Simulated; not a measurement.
# The band structure of 1T-ZrS₂ bilayer

1T-ZrS₂ bilayer; a = 3.646 Å in the plane. The plot shows bands calculated with the PBE functional (a plane-wave cutoff of 420 eV and 18 × 18 × 1 k-points). Zero is the top of the valence band.

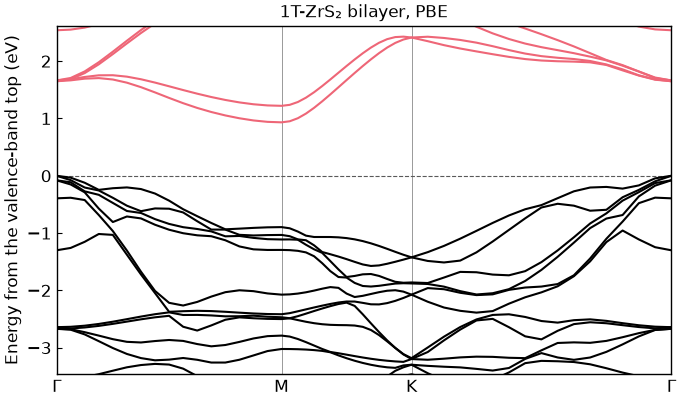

Along this path the valence-band top lies at Γ and the conduction-band bottom at M. That makes an indirect gap of 0.93 eV. Vertical transitions start at 1.65 eV, at Γ. Gaps from PBE tend to fall short of measured ones, often by a third or more.

| point | highest filled (eV) | lowest empty (eV) | difference (eV) |
| --- | --- | --- | --- |
| Γ | 0.00 | 1.65 | 1.65 |
| M | −0.90 | 0.93 | 1.83 |
| K | −1.42 | 2.41 | 3.84 |

Measured cost: 30 s on 4 threads of Intel Xeon at 2.50GHz (Skylake/Cascade Lake), shared host (SCF, bands and DOS, PBE-D3(BJ), ZrS2, 6 atoms, k-mesh 18×18×1, cutoff 420 eV).
